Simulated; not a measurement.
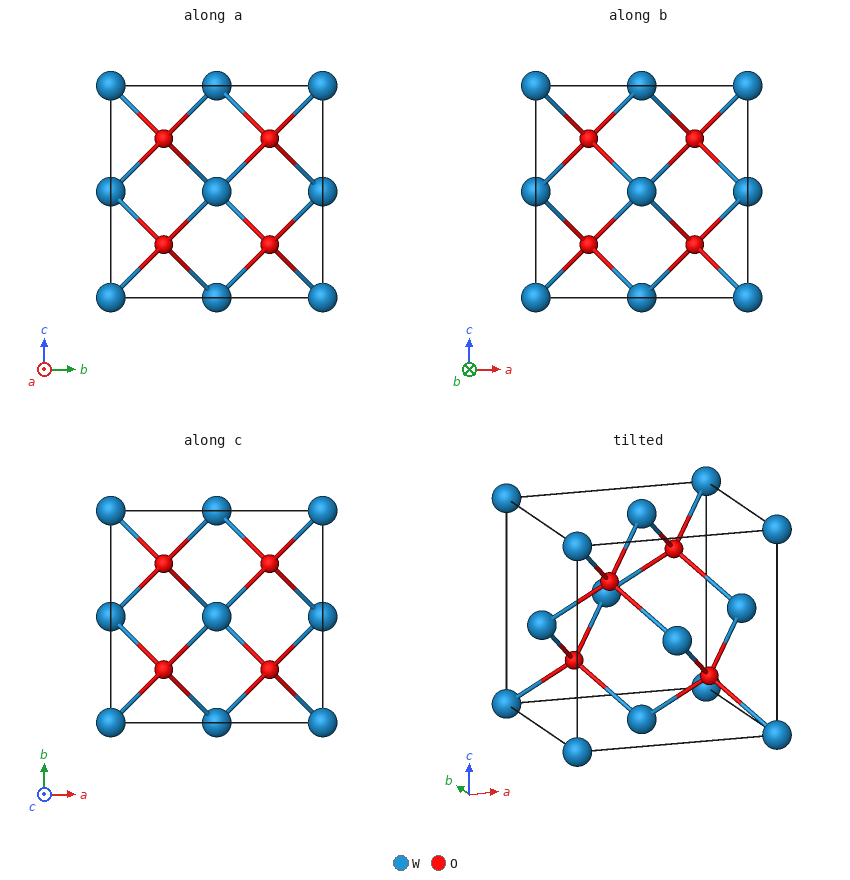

The structure above is drawn in ball-and-stick style and viewed along the a axis, along the b axis, along the c axis and slightly off an axis. The parallelepiped is the conventional unit cell.

Lattice parameters: a = 5.0995 Å, b = 5.0995 Å, c = 5.0995 Å, α = 90.000°, β = 90.000°, γ = 90.000°.

> From the views, write a CIF with its space group and independent sites.

```cif
data_structure
_symmetry_space_group_name_H-M 'F -4 3 m'
_symmetry_Int_Tables_number 216
_cell_length_a 5.0995
_cell_length_b 5.0995
_cell_length_c 5.0995
_cell_angle_alpha 90.000
_cell_angle_beta 90.000
_cell_angle_gamma 90.000
_cell_volume 132.61
loop_
_atom_site_label
_atom_site_type_symbol
_atom_site_symmetry_multiplicity
_atom_site_Wyckoff_symbol
_atom_site_fract_x
_atom_site_fract_y
_atom_site_fract_z
_atom_site_occupancy
W1 W 4 a 0.0000 0.0000 0.0000 1
O1 O 4 d 0.2500 0.2500 0.7500 1
```

The cell started as a structure type filled with these elements by a generator (whether the compound takes this form wasn't checked). Earlier steps of the study may have refined or changed the cell and positions. It was run through an electronic-structure code as a DFT input.

At this level of theory the cell isn't at rest (stretched, at -7 GPa and force components up to 0.7 eV/Å), so its distances can differ from those at equilibrium, the more so the softer the solid.

A run of the PBE+U single point behind this (4 atoms in its input) needed 4.7 min (wall time) on one thread of AMD EPYC 7R43 (Zen 3), with a peak memory of 1.5 GiB. The command was `dft run input.yaml --threads 1 --pin off --max-ram 2560MiB --backend cpu --events-out ev --progress --plain --runs-dir out`. The host was shared with other jobs. The program was a development build.
